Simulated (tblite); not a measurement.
# Geometry relaxation of C$_{11}$H$_{17}$FHf$_{6}$O$_{31}$ (part 1 of 3)

C$_{11}$H$_{17}$FHf$_{6}$O$_{31}$, computed with GFN2-xTB geometry optimisation, gas phase (tblite 0.8.0).

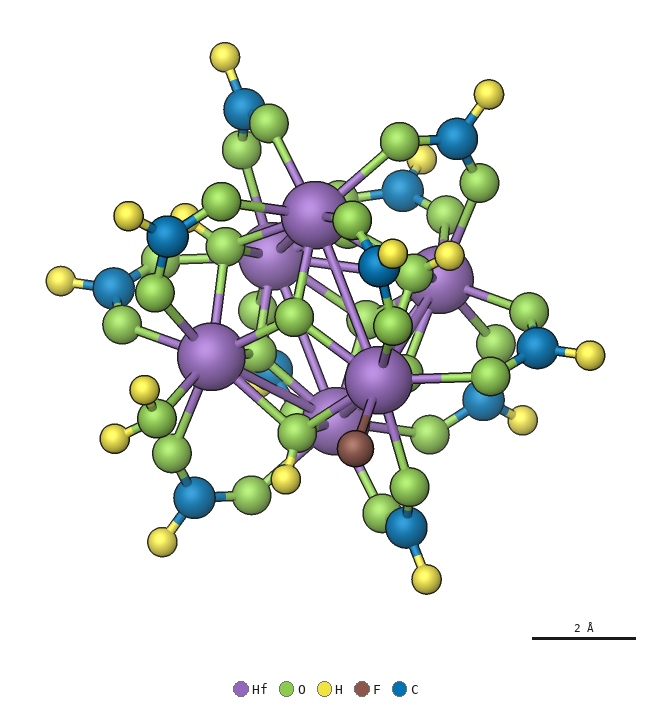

*The structure as given in the input (ball-and-stick view, seen at a tilt). Sticks mark near contacts.*

Bond lengths as drawn: C–H 1.09 to 1.10 Å, C–O 1.26 to 1.27 Å, F–Hf 2.33 Å, Hf–Hf 3.49 to 3.50 Å, Hf–O 2.06 to 2.26 Å and H–O 0.97 to 0.99 Å.

The input
```
{"job": {"kind": "relax", "xc": "GFN2-xTB", "basis": "xTB"}, "charge": 0, "multiplicity": 1}
Hf     2.437800     0.005200     0.064700
Hf    -0.045200     0.009600     2.534300
Hf    -0.036800     2.479500     0.067300
Hf    -2.517500     0.011400     0.060100
Hf    -0.043000     0.005800    -2.405200
Hf    -0.045300    -2.468400     0.063700
O      1.354400     1.404900     1.459300
H      1.917700     1.966000     2.024100
O      1.044900    -1.079300     1.150100
O      1.039400     1.090300    -1.016300
O      1.352200    -1.390500    -1.332100
H      1.911800    -1.951300    -1.890000
O     -1.129500     1.091800     1.155500
O     -1.436000    -1.389900     1.459900
H     -2.000500    -1.944200     2.022800
O     -1.440100     1.403800    -1.323700
H     -1.997900     1.965200    -1.889100
O     -1.127200    -1.080600    -1.018900
F      1.336000     0.008800     4.409700
O      4.245400     0.007900     1.406000
H      4.526900    -0.909900     1.616600
H      5.002100     0.468800     0.973600
O      1.897400     3.531500     0.072900
O      3.473700     1.938600     0.064800
C      3.096600     3.147600     0.067200
H      3.867800     3.921900     0.068800
O     -0.041300     3.529200     2.001600
O     -0.042600     1.943500     3.587400
C     -0.041400     3.145400     3.202300
H     -0.040900     3.923200     3.985600
O     -3.558200     0.007600     2.001200
O     -1.979800     0.008300     3.586400
C     -3.181000     0.007100     3.202400
H     -3.955700     0.005700     3.985900
O     -3.560600     1.944700     0.063000
O     -1.977400     3.529100     0.063400
C     -3.180800     3.145100     0.062200
H     -3.956900     3.925300     0.063700
O      1.895100     0.003100    -3.453700
O      3.473100     0.010400    -1.868500
C      3.096000     0.004700    -3.067900
H      3.879800     0.001400    -3.845900
O     -0.037100     1.943900    -3.457200
O     -0.039400     3.526400    -1.871500
C     -0.045700     3.146700    -3.069300
H     -0.043900     3.924400    -3.853000
O     -1.975500     0.007100    -3.454200
O     -3.562100     0.009600    -1.867400
C     -3.178400     0.007400    -3.071500
H     -3.955900     0.007700    -3.847600
O      1.893100    -3.520200     0.069400
O      3.484500    -1.927700     0.066000
C      3.095700    -3.131500     0.066400
H      3.870500    -3.910500     0.063300
O     -0.041300    -3.513800     2.003800
O     -0.042500    -1.926000     3.586800
C     -0.035400    -3.136800     3.202400
H     -0.039300    -3.901300     3.981500
O     -1.977800    -3.513600     0.070300
O     -3.562700    -1.927000     0.065300
C     -3.183800    -3.130200     0.067800
H     -3.953900    -3.909200     0.064400
O     -0.040300    -3.512200    -1.868900
O     -0.042200    -1.925500    -3.452500
C     -0.036300    -3.127800    -3.069700
H     -0.046900    -3.907100    -3.848300
```

The first line tells a small driver script what to run in tblite; the rest is the geometry in Å.

Launch command:
```bash
OMP_NUM_THREADS=8 python <driver script> task.json out
```

Log
```
step      E/eV     max force
  0   -4729.08542    2.732
  1   -4729.69093    1.758
  2   -4730.11786    1.510
  3   -4730.48627    0.955
  4   -4730.60341    0.861
  5   -4730.77695    0.801
  6   -4730.88289    1.230
  7   -4731.02958    1.292
  8   -4731.16611    0.884
  9   -4731.27352    0.587
 10   -4731.35327    0.636
 11   -4731.40725    0.706
 12   -4731.45040    0.646
 13   -4731.50016    0.348
 14   -4731.53191    0.265
 15   -4731.55294    0.370
 16   -4731.57598    0.371
 17   -4731.60447    0.319
 18   -4731.63027    0.229
 19   -4731.65277    0.267
 20   -4731.67340    0.277
 21   -4731.69611    0.292
 22   -4731.72008    0.228
 23   -4731.73785    0.239
 24   -4731.75231    0.230
 25   -4731.76997    0.281
 26   -4731.79179    0.302
 27   -4731.81310    0.247
 28   -4731.83047    0.220
 29   -4731.84371    0.220
 30   -4731.85387    0.322
 31   -4731.86383    0.146
 32   -4731.87287    0.177
 33   -4731.87948    0.152
 34   -4731.88969    0.169
 35   -4731.90015    0.144
 36   -4731.90877    0.178
 37   -4731.91682    0.164
 38   -4731.92583    0.162
 39   -4731.93544    0.176
 40   -4731.94260    0.148
 41   -4731.94837    0.140
 42   -4731.95395    0.123
 43   -4731.96007    0.115
 44   -4731.96646    0.126
 45   -4731.97168    0.140
 46   -4731.97546    0.158
 47   -4731.97868    0.131
 48   -4731.98207    0.087
 49   -4731.98522    0.098
 50   -4731.98769    0.077
 51   -4731.98965    0.062
 52   -4731.99156    0.069
 53   -4731.99340    0.080
 54   -4731.99491    0.071
 55   -4731.99616    0.054
 56   -4731.99739    0.055
 57   -4731.99874    0.061
 58   -4731.99994    0.064
 59   -4732.00099    0.052
 60   -4732.00204    0.043
 61   -4732.00287    0.047
 62   -4732.00342    0.039
 63   -4732.00387    0.038
 64   -4732.00445    0.036
 65   -4732.00510    0.036
 66   -4732.00566    0.034
 67   -4732.00610    0.034
 68   -4732.00655    0.033
 69   -4732.00711    0.035
 70   -4732.00768    0.034
 71   -4732.00815    0.033
 72   -4732.00854    0.036
 73   -4732.00895    0.039
 74   -4732.00940    0.038
 75   -4732.00983    0.039
 76   -4732.01026    0.034
 77   -4732.01078    0.039
 78   -4732.01145    0.039
 79   -4732.01224    0.048
 80   -4732.01312    0.050
 81   -4732.01413    0.052
 82   -4732.01533    0.053
 83   -4732.01660    0.061
 84   -4732.01770    0.052
 85   -4732.01858    0.043
 86   -4732.01940    0.043
 87   -4732.02026    0.043
 88   -4732.02111    0.043
 89   -4732.02185    0.048
 90   -4732.02252    0.054
 91   -4732.02324    0.060
 92   -4732.02415    0.045
 93   -4732.02508    0.038
 94   -4732.02572    0.035
 95   -4732.02649    0.043
 96   -4732.02716    0.042
 97   -4732.02778    0.042
 98   -4732.02832    0.035
 99   -4732.02885    0.046
100   -4732.02943    0.050
101   -4732.03005    0.045
102   -4732.03068    0.048
103   -4732.03128    0.050
104   -4732.03180    0.041
105   -4732.03220    0.036
106   -4732.03256    0.027
107   -4732.03291    0.025
108   -4732.03326    0.032
109   -4732.03357    0.027
110   -4732.03384    0.031
111   -4732.03409    0.029
112   -4732.03435    0.023
113   -4732.03459    0.027
114   -4732.03480    0.021
115   -4732.03499    0.025
116   -4732.03519    0.023
117   -4732.03543    0.025
118   -4732.03569    0.026
119   -4732.03600    0.029
120   -4732.03634    0.033
121   -4732.03668    0.035
122   -4732.03696    0.024
123   -4732.03719    0.022
124   -4732.03739    0.024
125   -4732.03762    0.033
126   -4732.03785    0.030
127   -4732.03804    0.023
128   -4732.03822    0.024
129   -4732.03841    0.029
130   -4732.03862    0.030
131   -4732.03879    0.020
```

The GFN2-xTB geometry optimisation behind this (66 atoms in its input) took 67 s (wall time) on 8 threads of Intel Xeon Platinum 8259CL, with a peak memory of 0.13 GiB. The host was shared, so the time is rough.
